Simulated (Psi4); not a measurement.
# TPSS/6-31G(d) (spherical functions) run of C3H4F2 (SMILES C/C(F)=C\F)

Aim: the vertical ionisation energy of C3H4F2 at TPSS/6-31G* (spherical functions), from 2 runs. 

Program for the calculation: Psi4 1.11.

1 further run of the same task is left out (set aside as unsound or not needed).

## 1. The system as given

C3H4F2 has 9 atoms, charge 0, and is taken as a singlet. SMILES: `C/C(F)=C\F`. Geometry: relaxed at PBE0-D4/def2-TZVP.

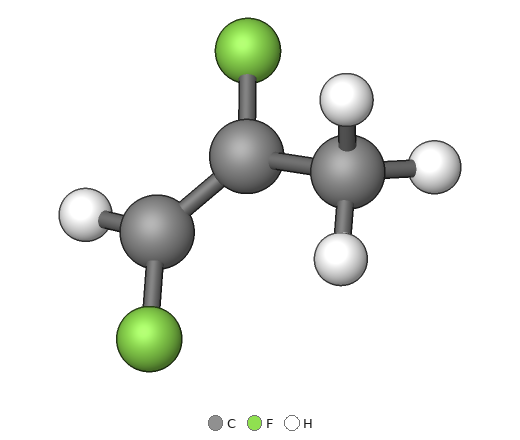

The structure, seen from a chosen angle (carbon grey, fluorine green, hydrogen white).

## 2. Energy and gradient at TPSS/6-31G(d) (spherical functions)

File job.json:

```json
{
 "schema_name": "qcschema_input",
 "schema_version": 1,
 "molecule": {
  "schema_name": "qcschema_molecule",
  "schema_version": 2,
  "symbols": ["C", "C", "F", "C", "F", "H", "H", "H", "H"],
  "geometry": [-0.1579811, -1.71133598, -1.33622534, 0.87607703, 0.36622892, 0.20957063, 3.40887696, 0.57939003, 0.1269896, -0.36055974, 2.0065112, 1.63404618, -2.88353309, 1.92411914, 1.81942831, -2.20890087, -1.76519317, -1.17786629, 0.61283818, -3.5237723, -0.7120488, 0.35715824, -1.45527809, -3.32081572, 0.52326516, 3.49202491, 2.7247961],
  "molecular_charge": 0,
  "molecular_multiplicity": 1,
  "fix_symmetry": "c1"
 },
 "driver": "gradient",
 "model": {
  "method": "tpss",
  "basis": "6-31G*"
 },
 "keywords": {
  "reference": "rks",
  "puream": true,
  "e_convergence": 1e-09,
  "d_convergence": 1e-08,
  "scf_type": "pk",
  "dft_radial_points": 99,
  "dft_spherical_points": 590,
  "scf_properties": ["QUADRUPOLE", "DIPOLE", "MULLIKEN_CHARGES"]
 }
}
```

The run is started by

```
$ psi4 --qcschema job.json -n 1 --memory 2200MB
```

stdout:

```text
Psi4 1.11 release

gradient() will perform analytic gradient computation.

   => Loading Basis Set <=

    Name: 6-31G*
    Role: ORBITAL
    Keyword: BASIS

         ---------------------------------------------------------
                                   SCF
                              RKS Reference
                        1 Threads,   2098 MiB Core
         ---------------------------------------------------------

  ==> Geometry <==

    Molecular point group: c1
    Full point group: C1

    Geometry (in Bohr), charge = 0, multiplicity = 1:

       Center              X                  Y                   Z               Mass
    ------------   -----------------  -----------------  -----------------  -----------------
         C           -0.331635060688    -2.380605826732    -1.856065490316    12.000000000000
         C            0.702423069312    -0.303040926732    -0.310269520316    12.000000000000
         F            3.235222999312    -0.089879816732    -0.392850550316    18.998403162730
         C           -0.534213700688     1.337241353268     1.114206029684    12.000000000000
         F           -3.057187050688     1.254849293268     1.299588159684    18.998403162730
         H           -2.382554830688    -2.434463016732    -1.697706440316     1.007825032230
         H            0.439184219312    -4.193042146732    -1.231888950316     1.007825032230
         H            0.183504279312    -2.124547936732    -3.840655870316     1.007825032230
         H            0.349611199312     2.822755063268     2.204955949684     1.007825032230

  Running in c1 symmetry.

  Rotational constants: A =      0.30234  B =      0.12722  C =      0.09107 [cm^-1]
  Rotational constants: A =   9063.84334  B =   3814.08042  C =   2730.08830 [MHz]
  Nuclear repulsion =  172.975178916592711

  Charge       = 0
  Multiplicity = 1
  Electrons    = 40
  Nalpha       = 20
  Nbeta        = 20

  ==> Algorithm <==

  SCF Algorithm Type is PK.
  DIIS enabled.
  MOM disabled.
  Fractional occupation disabled.
  Guess Type is SAD.
  Energy threshold   = 1.00e-09
  Density threshold  = 1.00e-08
  Integral threshold = 1.00e-12

  ==> Primary Basis <==

  Basis Set: 6-31G*
    Blend: 6-31G*
    Number of shells: 38
    Number of basis functions: 78
    Number of Cartesian functions: 83
    Spherical Harmonics?: true
    Max angular momentum: 2

  ==> DFT Potential <==

   => LibXC <=

    Version 7.1.2

   => Composite Functional: TPSS <=

    TPSS Meta-GGA XC Functional

    Deriv               =              1
    GGA                 =           TRUE
    Meta                =           TRUE

    Exchange Hybrid     =          FALSE
    MP2 Hybrid          =          FALSE

   => Exchange Functionals <=

    1.0000   XC_MGGA_X_TPSS

   => Correlation Functionals <=

    1.0000   XC_MGGA_C_TPSS

   => LibXC Density Thresholds  <==

    XC_MGGA_C_TPSS:  1.00E-15
    XC_MGGA_X_TPSS:  1.00E-15

   => Molecular Quadrature <=

    Radial Scheme          =       TREUTLER
    Pruning Scheme         =           NONE
    Nuclear Scheme         =       TREUTLER

    Blocking Scheme        =         OCTREE
    BS radius alpha        =              1
    Pruning alpha          =              1
    Radial Points          =             99
    Spherical Points       =            590
    Total Points           =         494516
    Total Blocks           =           3561
    Max Points             =            256
    Max Functions          =             77
    Weights Tolerance      =       1.00E-15

  ==> Integral Setup <==

  Using in-core PK algorithm.
   Calculation information:
      Number of atoms:                   9
      Number of AO shells:              38
      Number of primitives:             91
      Number of atomic orbitals:        83
      Number of basis functions:        78

      Integral cutoff                 1.00e-12
      Number of threads:                 1

  Performing in-core PK
  Using 9495642 doubles for integral storage.
  We computed 255762 shell quartets total.
  Whereas there are 274911 unique shell quartets.

  ==> DiskJK: Disk-Based J/K Matrices <==

    J tasked:                  Yes
    K tasked:                   No
    wK tasked:                  No
    Memory [MiB]:              282
    Schwarz Cutoff:          1E-12

  Cached 50.0% of DFT collocation blocks in 1.142 [GiB].

  Minimum eigenvalue in the overlap matrix is 3.2521214371E-03.
  Reciprocal condition number of the overlap matrix is 6.7940220351E-04.
    Using symmetric orthogonalization.

  ==> Pre-Iterations <==

  SCF Guess: Superposition of Atomic Densities via on-the-fly atomic UHF (no occupation information).

   -------------------------
    Irrep   Nso     Nmo
   -------------------------
     A         78      78
   -------------------------
    Total      78      78
   -------------------------

  ==> Iterations <==

                        Total Energy        Delta E     RMS |[F,P]|

   @RKS iter SAD:  -315.99800710197223   -3.15998e+02   0.00000e+00
   @RKS iter   1:  -316.17291187300862   -1.74905e-01   8.43875e-03 ADIIS/DIIS
   @RKS iter   2:  -316.10291859410512    6.99933e-02   9.20193e-03 ADIIS/DIIS
   @RKS iter   3:  -316.38734598656663   -2.84427e-01   2.03159e-03 ADIIS/DIIS
   @RKS iter   4:  -316.39566470929833   -8.31872e-03   7.95219e-04 ADIIS/DIIS
   @RKS iter   5:  -316.39721358971485   -1.54888e-03   3.29030e-04 ADIIS/DIIS
   @RKS iter   6:  -316.39751446250511   -3.00873e-04   8.99656e-05 DIIS
   @RKS iter   7:  -316.39753353107557   -1.90686e-05   1.80138e-05 DIIS
   @RKS iter   8:  -316.39753450118923   -9.70114e-07   2.56858e-06 DIIS
   @RKS iter   9:  -316.39753451645697   -1.52677e-08   1.29777e-06 DIIS
   @RKS iter  10:  -316.39753451981437   -3.35740e-09   3.63221e-07 DIIS
   @RKS iter  11:  -316.39753452010245   -2.88082e-10   2.66758e-08 DIIS
   @RKS iter  12:  -316.39753452010478   -2.33058e-12   4.58094e-09 DIIS
  Energy and wave function converged.

  ==> Post-Iterations <==

   Electrons on quadrature grid:
      Ntotal   =   40.0000000229 ; deviation = 2.294e-08

    Orbital Energies [Eh]
    ---------------------

    Doubly Occupied:

       1A    -24.427559     2A    -24.424675     3A    -10.069225
       4A    -10.060536     5A    -10.003068     6A     -1.140092
       7A     -1.135090     8A     -0.733711     9A     -0.656289
      10A     -0.533206    11A     -0.484061    12A     -0.465142
      13A     -0.423148    14A     -0.404944    15A     -0.383133
      16A     -0.368465    17A     -0.359312    18A     -0.336586
      19A     -0.302130    20A     -0.199106

    Virtual:

      21A      0.009438    22A      0.069986    23A      0.106892
      24A      0.126532    25A      0.150116    26A      0.159212
      27A      0.202384    28A      0.277714    29A      0.372351
      30A      0.493165    31A      0.493927    32A      0.547871
      33A      0.555563    34A      0.581897    35A      0.593466
      36A      0.642409    37A      0.654879    38A      0.740154
      39A      0.836790    40A      0.849249    41A      0.873472
      42A      0.928097    43A      0.973477    44A      1.046826
      45A      1.167772    46A      1.178683    47A      1.203875
      48A      1.245709    49A      1.265593    50A      1.306276
      51A      1.353826    52A      1.393620    53A      1.410486
      54A      1.499094    55A      1.676623    56A      1.712376
      57A      1.745921    58A      1.757056    59A      1.792802
      60A      1.803955    61A      1.891612    62A      1.936122
      63A      1.941581    64A      1.991061    65A      2.018025
      66A      2.149081    67A      2.153793    68A      2.195356
      69A      2.229009    70A      2.281556    71A      2.427380
      72A      2.474366    73A      2.508819    74A      2.561403
      75A      2.832920    76A      2.917493    77A      3.051550
      78A      3.203740

    Final Occupation by Irrep:
              A
    DOCC [    20 ]
    NA   [    20 ]
    NB   [    20 ]

  @RKS Final Energy:  -316.39753452010478

   => Energetics <=

    Nuclear Repulsion Energy =            172.9751789165927107
    One-Electron Energy =                -778.3695001771574198
    Two-Electron Energy =                 327.7853049020263825
    DFT Exchange-Correlation Energy =     -38.7885181615664010
    Empirical Dispersion Energy =           0.0000000000000000
    VV10 Nonlocal Energy =                  0.0000000000000000
    Total Energy =                       -316.3975345201047844

Computation Completed

Properties will be evaluated at   0.000000,   0.000000,   0.000000 [a0]

Properties computed using the SCF density matrix

 Multipole Moments:

 ------------------------------------------------------------------------------------
     Multipole            Electronic (a.u.)      Nuclear  (a.u.)        Total (a.u.)
 ------------------------------------------------------------------------------------

 L = 1.  Multiply by 2.5417464519 to convert [e a0] to [Debye]
 Dipole X            :          0.7585455           -0.7884857           -0.0299403
 Dipole Y            :          3.3485182           -3.5230051           -0.1744870
 Dipole Z            :          2.5819562           -2.7174307           -0.1354745
 Magnitude           :                                                    0.2229248

 L = 2.  Multiply by 1.3450342976 to convert [e a0^2] to [Debye ang]
 Quadrupole XX       :       -212.6629591          189.6754823          -22.9874768
 Quadrupole XY       :         34.0789906          -33.4145449            0.6644457
 Quadrupole XZ       :         45.5662120          -44.8122053            0.7540067
 Quadrupole YY       :       -114.6343891           95.5183829          -19.1160062
 Quadrupole YZ       :        -73.4965174           74.6922259            1.1957085
 Quadrupole ZZ       :        -89.1303238           69.2977824          -19.8325414
 Traceless XX        :        -73.8537351           71.5115998           -2.3421353
 Traceless YY        :         24.1748349          -22.6454996            1.5293353
 Traceless ZZ        :         49.6789003          -48.8661002            0.8128001

 ------------------------------------------------------------------------------------
  Mulliken Charges: (a.u.)
   Center  Symbol    Alpha    Beta     Spin     Total
       1     C     3.27921  3.27921  0.00000 -0.55843
       2     C     2.81435  2.81435  0.00000  0.37129
       3     F     4.65005  4.65005  0.00000 -0.30011
       4     C     2.97212  2.97212  0.00000  0.05576
       5     F     4.63997  4.63997  0.00000 -0.27995
       6     H     0.40705  0.40705  0.00000  0.18590
       7     H     0.40854  0.40854  0.00000  0.18292
       8     H     0.40856  0.40856  0.00000  0.18288
       9     H     0.42014  0.42014  0.00000  0.15973

   Total alpha = 20.00000, Total beta = 20.00000, Total charge =  0.00000

	total time  =         27 seconds =       0.45 minutes

         ------------------------------------------------------------
                                   SCF GRAD
         ------------------------------------------------------------

  ==> Geometry <==

    Molecular point group: c1
    Full point group: C1

    Geometry (in Bohr), charge = 0, multiplicity = 1:

       Center              X                  Y                   Z               Mass
    ------------   -----------------  -----------------  -----------------  -----------------
         C           -0.331635060688    -2.380605826732    -1.856065490316    12.000000000000
         C            0.702423069312    -0.303040926732    -0.310269520316    12.000000000000
         F            3.235222999312    -0.089879816732    -0.392850550316    18.998403162730
         C           -0.534213700688     1.337241353268     1.114206029684    12.000000000000
         F           -3.057187050688     1.254849293268     1.299588159684    18.998403162730
         H           -2.382554830688    -2.434463016732    -1.697706440316     1.007825032230
         H            0.439184219312    -4.193042146732    -1.231888950316     1.007825032230
         H            0.183504279312    -2.124547936732    -3.840655870316     1.007825032230
         H            0.349611199312     2.822755063268     2.204955949684     1.007825032230

  Nuclear repulsion =  172.975178916592711

  ==> Basis Set <==

  Basis Set: 6-31G*
    Blend: 6-31G*
    Number of shells: 38
    Number of basis functions: 78
    Number of Cartesian functions: 83
    Spherical Harmonics?: true
    Max angular momentum: 2

  ==> DirectJKGrad: Integral-Direct SCF Gradients <==

    Gradient:                    1
    J tasked:                  Yes
    K tasked:                   No
    wK tasked:                  No
    Integrals threads:           1
    Schwarz Cutoff:          1E-12

  ==> DFT Potential <==

   => LibXC <=

    Version 7.1.2

   => Composite Functional: TPSS <=

    TPSS Meta-GGA XC Functional

    Deriv               =              1
    GGA                 =           TRUE
    Meta                =           TRUE

    Exchange Hybrid     =          FALSE
    MP2 Hybrid          =          FALSE

   => Exchange Functionals <=

    1.0000   XC_MGGA_X_TPSS

   => Correlation Functionals <=

    1.0000   XC_MGGA_C_TPSS

   => LibXC Density Thresholds  <==

    XC_MGGA_C_TPSS:  1.00E-15
    XC_MGGA_X_TPSS:  1.00E-15

   => Molecular Quadrature <=

    Radial Scheme          =       TREUTLER
    Pruning Scheme         =           NONE
    Nuclear Scheme         =       TREUTLER

    Blocking Scheme        =         OCTREE
    BS radius alpha        =              1
    Pruning alpha          =              1
    Radial Points          =             99
    Spherical Points       =            590
    Total Points           =         494516
    Total Blocks           =           3561
    Max Points             =            256
    Max Functions          =             77
    Weights Tolerance      =       1.00E-15

  -Total Gradient:
     Atom            X                  Y                   Z
    ------   -----------------  -----------------  -----------------
       1        0.002811320058     0.003724004127     0.002748722590
       2        0.001567370033     0.005586673739     0.004283546878
       3       -0.018607288992    -0.001243838606     0.000856945853
       4       -0.004549289973    -0.010052993641    -0.007518926964
       5        0.018171690763    -0.000087385370    -0.001874966855
       6        0.004034469228     0.000370280059    -0.000106608829
       7       -0.001263182385     0.004140753253    -0.000553167626
       8       -0.000767901434     0.000311942723     0.004210166280
       9       -0.001387683682    -0.002684252170    -0.001994951369

	total time  =          3 seconds =       0.05 minutes

    Psi4 run time: 0:00:29.88
```

Run time: 31 s. Hardware: 1 thread of Intel Xeon 6975P-C (Granite Rapids), shared host; peak memory 1.5 GiB.

(Continued in part 2 of 2.)
